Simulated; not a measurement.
A series of calculations on AlNH4SO

## 1. Relaxation

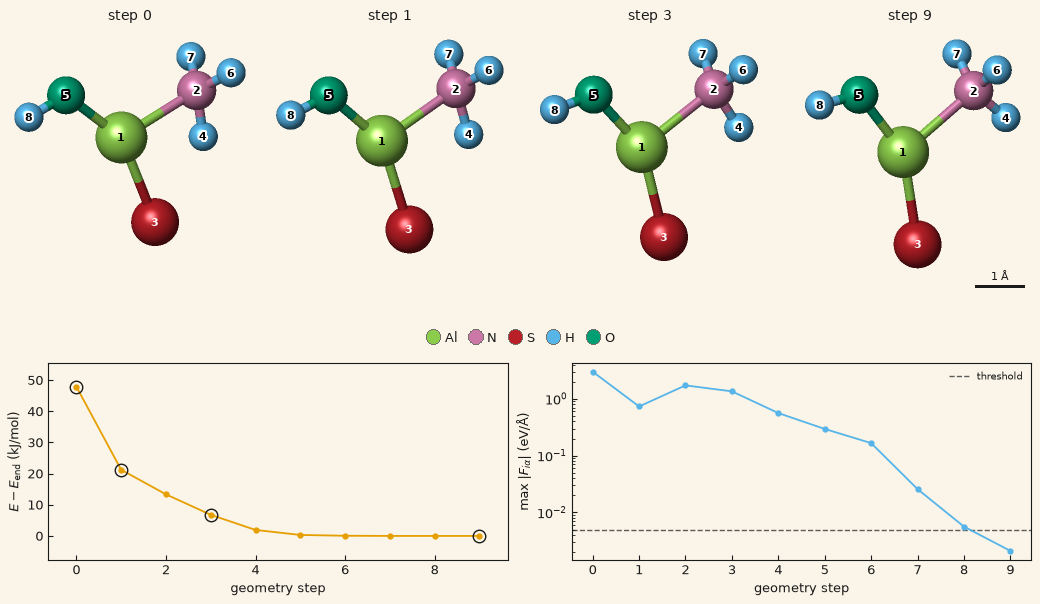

Frames of a relaxation of AlNH4SO (started from a transition state, displaced along its imaginary mode), marked on the history of the run. A ball-and-stick model, seen at a tilt.

Method: RKS PBE0-D4/def2-TZVP. (force threshold 0.005 eV/Å; at most 200 steps)

> Describe the path.

The atom that moves furthest after the best rigid fit is H4 (0.63 Å). By element the largest moves are H 0.63 Å, S 0.59 Å, Al 0.32 Å, O 0.32 Å, N 0.07 Å. Near-neighbour distances that change, for instance: S3–H4 2.032 → 3.218 Å, Al1–N2 1.958 → 2.010 Å, Al1–S3 2.057 → 2.028 Å, Al1–O5 1.693 → 1.704 Å. Among the angles between lasting bonds that change: Al1–N2–H4 75.7° → 106.0°, N2–Al1–O5 118.0° → 94.9°, N2–Al1–S3 90.3° → 113.3°. After 9 geometry steps the energy has fallen by 47.9 kJ/mol. The largest force component goes from 3 to 0.0021 eV/Å. The run took 23 s on 4 threads of Arm Neoverse V1, with other jobs on the host. From step 0 to 1: S3 moves most (0.20 Å), energy −26.7 kJ/mol. From step 1 to 3: H4 moves most (0.27 Å), energy −14.4 kJ/mol. From step 3 to 9: H4 moves most (0.25 Å), energy −6.79 kJ/mol.

```tsv
step	E − E(0), kJ/mol	largest force component, eV/Å
0	0.00	2.9969
1	-26.69	0.7331
2	-34.57	1.7219
3	-41.14	1.3525
4	-46.00	0.5611
5	-47.60	0.2950
6	-47.86	0.1661
7	-47.92	0.0258
8	-47.92	0.0056
9	-47.92	0.0021
```

## 2. Relaxation

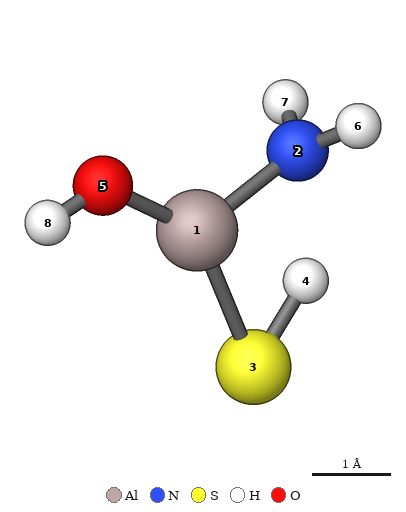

Starting structure of AlNH4SO (started from a transition state, displaced along its imaginary mode). Style: ball-and-stick. Shown at a tilt.

These are results of RKS PBE0-D4/def2-TZVP, not measurements.

Input file:
```yaml
crystal:
  periodic: [false, false, false]
  atoms:
    - {symbol: Al, position_ang: [-0.545179, 0.140237, -0.148192]}
    - {symbol: N, position_ang: [1.164435, -0.126673, 0.359263]}
    - {symbol: S, position_ang: [-0.817085, -1.891577, -0.741403]}
    - {symbol: H, position_ang: [0.375562, -1.566341, -0.261038]}
    - {symbol: O, position_ang: [-1.334257, 1.627972, -0.045266]}
    - {symbol: H, position_ang: [1.437537, -0.201668, 1.325801]}
    - {symbol: H, position_ang: [1.948243, 0.174541, -0.196897]}
    - {symbol: H, position_ang: [-2.229256, 1.843609, -0.292167]}
basis:
  gaussian: {orbitals: def2-TZVP}
hamiltonian: {xc: pbe0, dispersion: d4}
relax: {f_tol: 0.005, max_steps: 200}
```

Run as
```bash
dft run in.yaml --threads 4 --pin off --events-out ev --progress --plain --max-ram 9574MiB
```

> Predict the outcome.

The atom that moves furthest after the best rigid fit is H6 (1.32 Å). By element the largest moves are H 1.32 Å, S 0.48 Å, N 0.43 Å, Al 0.22 Å, O 0.18 Å. Near-neighbour distances that change, for instance: Al1–S3 2.134 → 2.186 Å, Al1–N2 1.803 → 1.757 Å, S3–H4 1.326 → 1.344 Å. Among the angles between lasting bonds that change: Al1–S3–H4 63.3° → 93.3°, N2–Al1–S3 93.3° → 122.2°, S3–Al1–O5 142.8° → 119.9°. Among other motions, groups turn about Al1–N2 by about 90°. After 26 accepted moves (28 points after the start) the energy has fallen by 1.034 eV. The largest force component goes from 2.2 to 0.00095 eV/Å. The line search rejected the trial steps at points 20, 27 of the run, counted from 0. The run took 59 s on 4 threads of Arm Neoverse V1, on a shared host.

Final geometry:

```xyz
8

Al   -0.3371    0.1439   -0.0660
N     1.3076    0.2305    0.5469
S    -1.1318   -1.6581   -1.0155
H     0.0163   -2.3391   -0.8603
O    -1.3161    1.5129    0.0964
H     1.6934    1.0494    0.9876
H     1.9890   -0.5078    0.5120
H    -2.2212    1.5685   -0.2011
```

After the run, drawn alike:

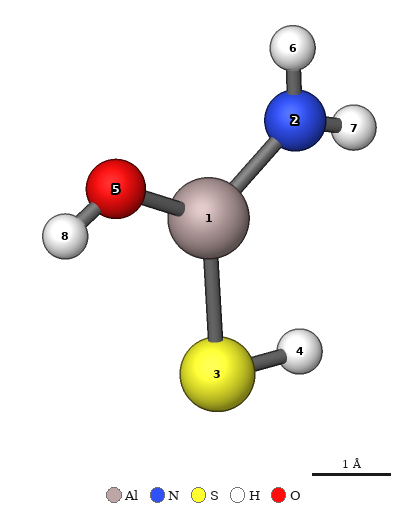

## 3. Reaction

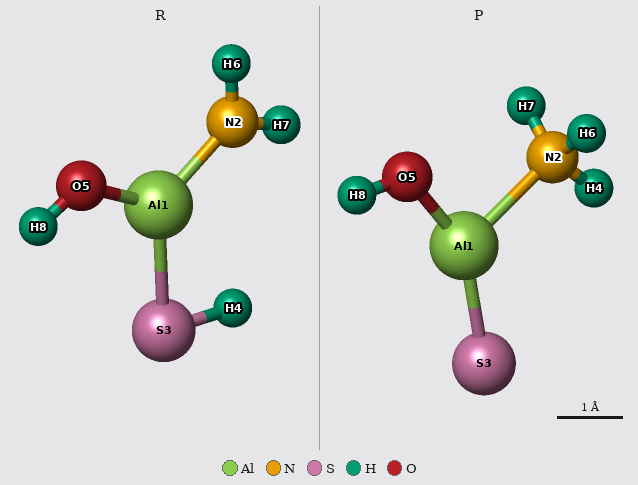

Reactant (R) and product (P) of one elementary step of AlNH4SO. A ball-and-stick model, seen from a free direction.

Stationary points at PBE0-D4/def2-TZVP, single-point energies with CAM-B3LYP-D4, CCSD(T)/CBS, BLYP-D4, PBE0-D4, r2SCAN0-D4, wB97M-V (def2-TZVPP where no basis is named). The energies are electronic, without zero-point or thermal terms, and both ends are the minima reached downhill from the saddle, with any fragments still in contact. CCSD(T)/CBS stands for a frozen-core estimate: MP2 correlation extrapolated from def2-TZVPP and def2-QZVPP, CCSD(T) minus MP2 from the smaller set.

R:
```xyz
8

Al   -0.3373    0.1429   -0.0669
N     1.3043    0.2332    0.5535
S    -1.1210   -1.6581   -1.0273
H     0.0290   -2.3354   -0.8700
O    -1.3223    1.5074    0.0971
H     1.6851    1.0517    0.9993
H     1.9887   -0.5024    0.5185
H    -2.2264    1.5608   -0.2041
```

P:
```xyz
8

Al   -0.8406   -0.2051   -0.3326
N     1.0687   -0.2641    0.2932
S    -1.5209   -1.9945   -1.0029
H     1.3786   -1.2235    0.1601
O    -1.0528    1.4516    0.0055
H     1.1711   -0.0179    1.2739
H     1.6773    0.3550   -0.2352
H    -1.8814    1.8987   -0.1619
```

> What is the transition state like, and how high is the barrier?

From R over the saddle to P, a bond forms: N2–H4 (3.20 → 1.38 → 1.02 Å). A bond breaks: S3–H4 (1.34 → 1.68 → 3.22 Å). Bonds that stay but change much: Al1–N2 (1.76 → 1.88 → 2.01 Å). The saddle has one imaginary mode, 1300i cm⁻¹. With CAM-B3LYP-D4 the barrier is 33.2 kcal/mol from R and 18.2 kcal/mol from P, and P lies 15.0 kcal/mol above R.

| level | barrier from R (kcal/mol) | barrier from P (kcal/mol) | P less R (kcal/mol) |
| --- | --- | --- | --- |
| CAM-B3LYP-D4 | 33.2 | 18.2 | 15.0 |
| CCSD(T)/CBS | 32.7 | 19.4 | 13.3 |
| BLYP-D4 | 28.4 | 15.5 | 12.8 |
| PBE0-D4 | 28.3 | 16.0 | 12.2 |
| r2SCAN0-D4 | 30.2 | 17.3 | 12.9 |
| wB97M-V | 32.2 | 18.6 | 13.6 |

Against CCSD(T)/CBS, wB97M-V comes closest on the barrier from R (−0.5 kcal/mol) and PBE0-D4 misses most (−4.4 kcal/mol).

Saddle geometry:

```xyz
8

Al   -0.6342    0.1032   -0.1872
N     1.1449   -0.2142    0.3311
S    -0.8909   -1.8942   -0.7668
H     0.5783   -1.3773   -0.1463
O    -1.3205    1.6358   -0.0387
H     1.4162   -0.2369    1.3066
H     1.9250    0.1379   -0.2105
H    -2.2187    1.8458   -0.2881
```

The saddle point in the same view, with dashed sticks for the bonds that form or break:

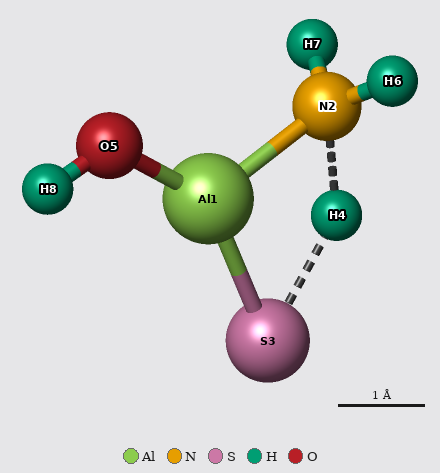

## 4. Reaction

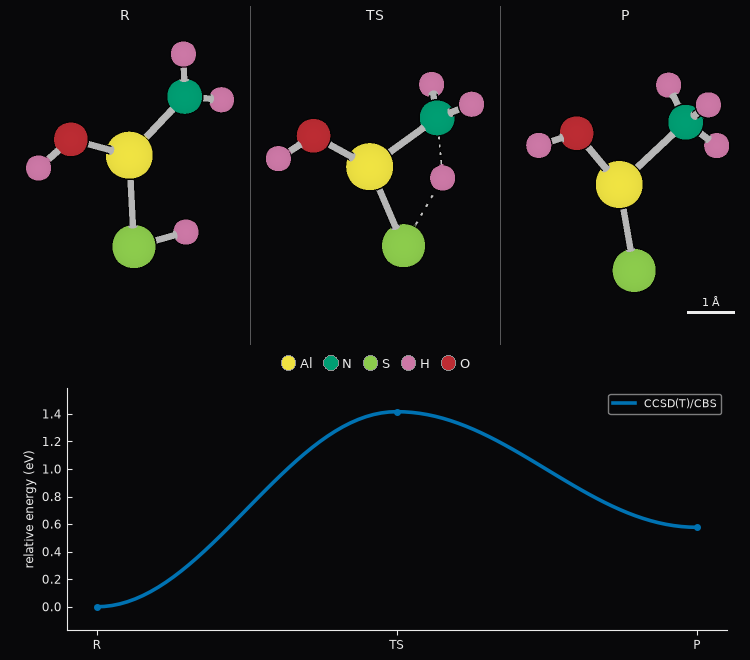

A reaction step of AlNH4SO, with its energy diagram. The picture is a ball-and-stick view, seen at a tilt. Dashed sticks mark bonds that form or break.

Stationary points at PBE0-D4/def2-TZVP, single-point energies with CCSD(T)/CBS (def2-TZVPP where no basis is named). The energies are electronic, without zero-point or thermal terms, and both ends are the minima reached downhill from the saddle, with any fragments still in contact. CCSD(T)/CBS stands for a frozen-core estimate: MP2 correlation extrapolated from def2-TZVPP and def2-QZVPP, CCSD(T) minus MP2 from the smaller set.

### Describe the step and its energetics.

From R over the saddle to P, a bond forms: H–N (3.20 → 1.38 → 1.02 Å). A bond breaks: H–S (1.34 → 1.68 → 3.22 Å). Bonds that stay but change much: Al–N (1.76 → 1.88 → 2.01 Å). The saddle has one imaginary mode, 1300i cm⁻¹. With CCSD(T)/CBS the barrier is 1.42 eV from R and 0.84 eV from P, and P lies 0.58 eV above R.
